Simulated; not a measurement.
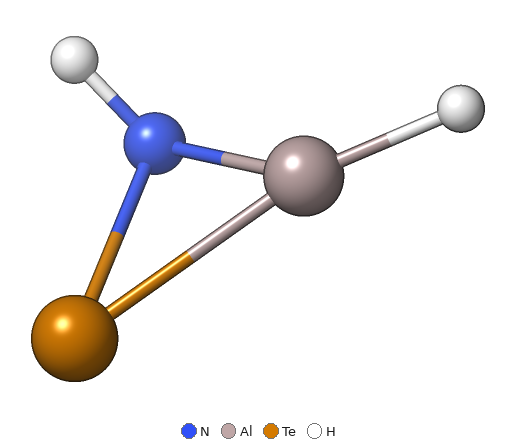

Geometry: moved along internal coordinates away from the minimum. Properties computed with RHF-CCSD(T), frozen core with filled d shells/def2-TZVPP, core potentials on Te.

Give the T1 diagnostic at this level.

0.018.

Time and hardware: the run behind this (5 atoms in its input) took 13 s (wall time) on 2 threads (processor not recorded). The program was a development build.
